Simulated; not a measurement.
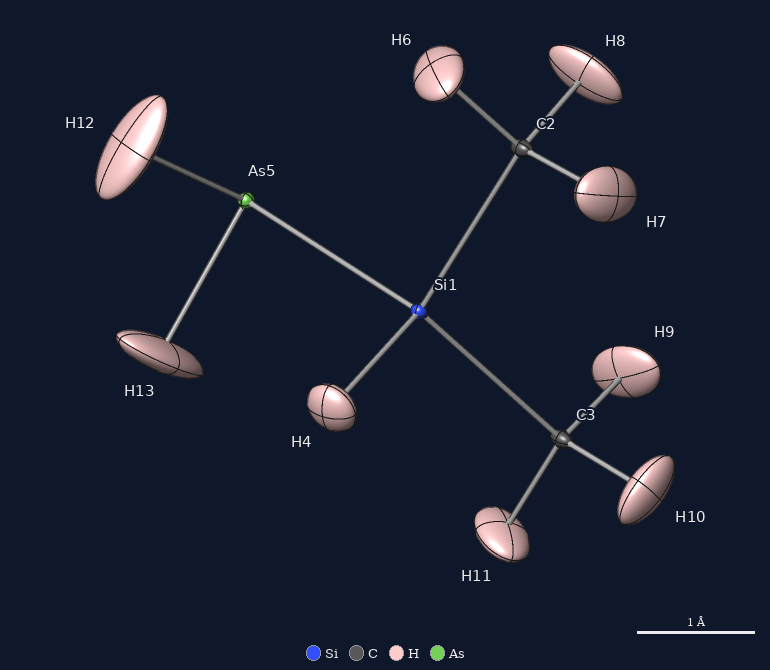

Displacement ellipsoids at the 50 % level, from the internal vibrations of the free molecule (harmonic, no overall translation or rotation; no half-axis is drawn under 0.075 Å). Vibrations computed with RKS PBE0-D4/def2-TZVP. Temperature: 100 K.

Give the displacement parameters, one line for each set of equivalent atoms.

| atom | U_eq (Å²) | rms amplitudes (Å) |
| --- | --- | --- |
| Si1 | 0.0013 | 0.033, 0.038, 0.038 |
| C2, C3 | 0.0031 | 0.033, 0.048, 0.077 |
| H4 | 0.0183 | 0.093, 0.149, 0.155 |
| As5 | 0.00027 | 0.007, 0.016, 0.023 |
| H6, H11 | 0.0295 | 0.085, 0.158, 0.237 |
| H7, H10 | 0.0290 | 0.099, 0.157, 0.230 |
| H8, H9 | 0.0304 | 0.079, 0.160, 0.244 |
| H12, H13 | 0.0493 | 0.087, 0.176, 0.330 |

The PBE0-D4/def2-TZVP vibrational analysis behind this (13 atoms in its input) took 5.2 min (wall time) on 8 threads of Intel Xeon at 2.5 GHz. The host was shared with other jobs. The program was a development build.
